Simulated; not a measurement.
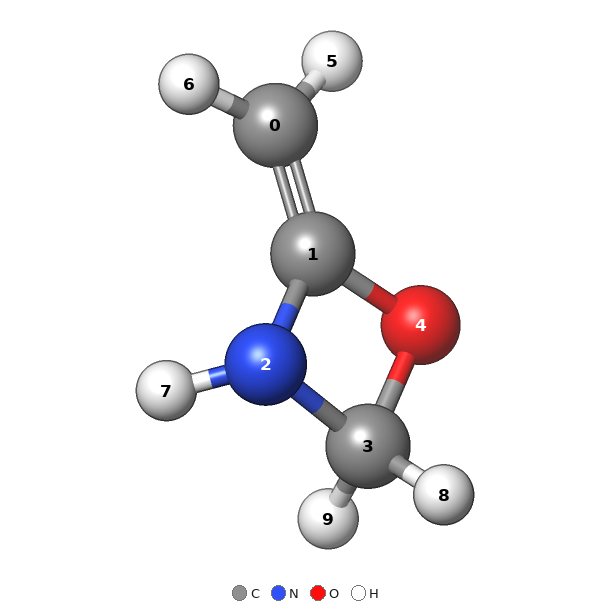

Starting geometry of the run. Atoms are numbered from 0, in the order of the input.

The calculation was set up as follows.

```yaml
crystal:
  periodic: [false, false, false]
  atoms:
    - {symbol: C, position_ang: [-1.725392, -0.061816, -0.543633]}
    - {symbol: C, position_ang: [-0.498935, 0.067820, -0.064824]}
    - {symbol: N, position_ang: [0.485400, -0.799727, 0.441052]}
    - {symbol: C, position_ang: [1.362490, 0.364421, 0.472950]}
    - {symbol: O, position_ang: [0.257466, 1.202904, 0.112611]}
    - {symbol: H, position_ang: [-2.269578, 0.807962, -0.880226]}
    - {symbol: H, position_ang: [-2.189278, -1.036047, -0.586099]}
    - {symbol: H, position_ang: [0.748722, -1.594061, -0.123504]}
    - {symbol: H, position_ang: [1.759126, 0.615129, 1.459993]}
    - {symbol: H, position_ang: [2.153178, 0.382216, -0.285423]}
basis:
  gaussian: {orbitals: "6-31G*"}
hamiltonian: {xc: {name: PBE}, dispersion: d3bjatm}
md: {timestep: 1 fs, n_steps: 30, ensemble: nvt_langevin, temperature: 1000, initial_velocities: maxwell_boltzmann, friction: 0.01, seed: 750}
```

Command:

```sh
dft run in.yaml --threads 2 --pin off --events-out ev --progress --plain --max-ram 4352MiB
```

What the program printed (its end):

```
mean field -6719.11523974 eV, -246.9229306804 hartree, gradient 1.1e-5 eV, S^2 0.000000; 1 other end points of the search recorded, 0 dependent functions left out
the calculation of the forces begins
reference -6719.11526031 eV, -246.9229314364 hartree; 19, 19 occupied and 66, 66 virtual orbitals, 1028 factors
md step    30: t =    30.00 fs  T =   681.6 K  F+E_penalty+E_count = -6719.28706298 eV  E_kin = 0.881029 eV  (50 SCF iters, 3 dispersion substeps)
Total energy: -6719.28708355 eV, -246.9292458242 hartree
Atom 0 at    -1.706141    -0.049531    -0.408136 Å, force     0.803392     0.577461    -0.240469 eV/Å
Atom 1 at    -0.437742     0.006039    -0.034776 Å, force    -1.566992     0.855701     0.269346 eV/Å
Atom 2 at     0.540626    -0.794183     0.572471 Å, force     0.059307    -2.378898    -0.984609 eV/Å
Atom 3 at     1.375028     0.389707     0.418939 Å, force     2.478447    -0.040132    -0.403328 eV/Å
Atom 4 at     0.292063     1.163324    -0.027801 Å, force     0.056860     1.304309    -0.529462 eV/Å
Atom 5 at    -2.151791     0.762367    -0.913005 Å, force    -0.359102     1.324354    -0.513931 eV/Å
Atom 6 at    -2.298184    -0.879841    -0.344964 Å, force    -1.423789    -2.604731     0.327136 eV/Å
Atom 7 at     0.746489    -1.586183    -0.125563 Å, force     0.189609     1.017911     1.461201 eV/Å
Atom 8 at     1.807373     0.850188     1.328261 Å, force     0.067540    -0.394983     0.104959 eV/Å
Atom 9 at     2.177479     0.232025    -0.366335 Å, force    -0.305270     0.339008     0.509156 eV/Å
Dipole moment:     0.385546    -0.240570    -0.157742 e Å
```

The calculation finished and met its thresholds.

Run time: the run behind this (10 atoms in its input) needed 37 s of wall time on 2 threads of Arm Neoverse V2. The host was shared with other jobs. The program was a development build.
